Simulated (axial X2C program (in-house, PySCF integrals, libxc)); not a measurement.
Run report: InCu, relativistic diatomic calculation

InCu. The reference is closed-shell InCu; the roots are vertical excitation energies. The distance is the PBE0 minimum at charge 0. Computed at this level: EOM-EE-CCSD, two-component X2C with atomic mean-field Coulomb and Gaunt terms, In dyall-acv3z, Cu dyall-acv3z (cores contracted) (axial X2C program (in-house, PySCF integrals, libxc)).

Input file:
```
{"zs": [49, 29], "q": 0, "bas": ["dyall-acv3z", "dyall-acv3z"], "r0": 2.54, "eom": "ee", "thr": -1.0, "nmax": 88}
```

The line is the task of a batch: nuclear charges, charge, bases, a first guess of the distance and further settings. This report covers the levels named above. The log is that of the reference distance 2.558 Å.

Hardware: 1 thread of Arm Neoverse V1, 112 GiB of memory available, shared host.

Launched within a batch (the task file carries these settings):
```bash
python <driver script> task.json out
```

The program's output:
```
two-component X2C + atomic mean field  HF
basis functions 266  fitting functions 1398  grid points 5802
iter        total energy     max residual
   1      -7528.133262449     1.81e+00
   2      -7528.564651220     2.76e-02
   3      -7528.558583407     4.56e-02
   4      -7528.576539827     1.75e-03
   5      -7528.576919462     1.19e-03
   6      -7528.577008230     5.48e-04
   7      -7528.577048638     2.23e-04
   8      -7528.577058836     1.30e-04
   9      -7528.577063274     9.50e-05
  10      -7528.577064922     7.61e-05
  11      -7528.577067267     3.26e-05
  12      -7528.577067752     1.05e-05
  13      -7528.577067784     4.89e-06
  14      -7528.577067786     1.85e-06
  15      -7528.577067786     4.90e-07
converged
one-electron -10981.36621128  Coulomb 3387.73558339  exact exchange -225.12606364  xc functional 0.00000000  nuclear repulsion 293.96435368  atomic mean-field constant -3.78472994
correlated 14  virtual 374  natural virtual 88  E(MP2) -0.618512684  MP2 remainder -0.121266811
iter   CCSD correlation   residual
   1     -0.402472163   2.98e-01
   2     -0.436946822   2.12e-01
   3     -0.445449441   6.73e-02
   4     -0.445482957   3.64e-02
   5     -0.445434440   1.74e-02
   6     -0.446005269   1.04e-02
   7     -0.446144335   6.04e-03
   8     -0.446014625   3.69e-03
   9     -0.446122317   2.16e-03
  10     -0.446153278   1.38e-03
  11     -0.446104040   8.05e-04
  12     -0.446138201   5.50e-04
  13     -0.446134038   3.73e-04
  14     -0.446129198   2.43e-04
  15     -0.446131029   1.53e-04
  16     -0.446130618   7.78e-05
  17     -0.446130114   3.97e-05
  18     -0.446130256   2.53e-05
  19     -0.446130134   1.66e-05
  20     -0.446129988   1.08e-05
  21     -0.446130193   7.37e-06
  22     -0.446130207   5.11e-06
(T) -0.01736597276036215  T1 0.0599  D1 0.1153  max T2 0.050
EOM-EE-CCSD roots
2*Omega      energy/Eh   energy/eV  one-particle weight
    0       0.04330858      1.1785      0.961
    0       0.04372873      1.1899      0.960
    0       0.07872794      2.1423      0.968
    0       0.11975965      3.2588      0.912  not converged
    0       0.12374654      3.3673      0.926  not converged
    2       0.04577441      1.2456      0.960
    2       0.06801719      1.8508      0.937
    2       0.07917774      2.1545      0.966
    2       0.12470144      3.3933      0.925
    4       0.04902632      1.3341      0.960
    4       0.12435768      3.3839      0.921  not converged
    4       0.13308282      3.6214      0.904  not converged
    6       0.13340141      3.6300      0.900  not converged
```

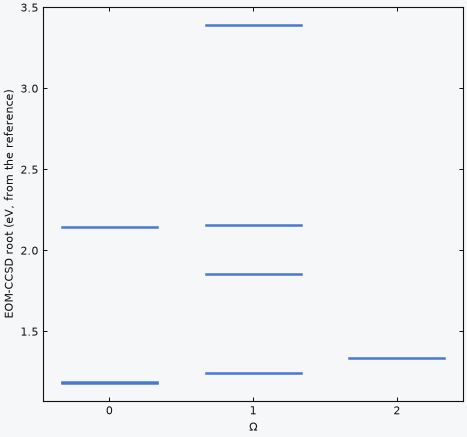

*EOM-CCSD roots by Ω at 2.56 Å.*

The lowest has Ω = 0 and lies at 1.178 eV, with one-particle weight 0.96.

Summary:

```tsv
quantity	value
outcome	converged
HF energy of the reference InCu	−7528.57707 hartree
MP2 energy of the reference InCu	−7529.19558 hartree
CCSD energy of the reference InCu (with the MP2 share of the virtual spinors left out of the coupled-cluster step)	−7529.14446 hartree
CCSD(T) energy of the reference InCu	−7529.16183 hartree
T1 diagnostic (spinor form; for a closed shell √2 times the usual value)	0.060
wall time	91 s
peak memory	0.91 GiB
```

Notes:

Caveats: some roots did not converge.
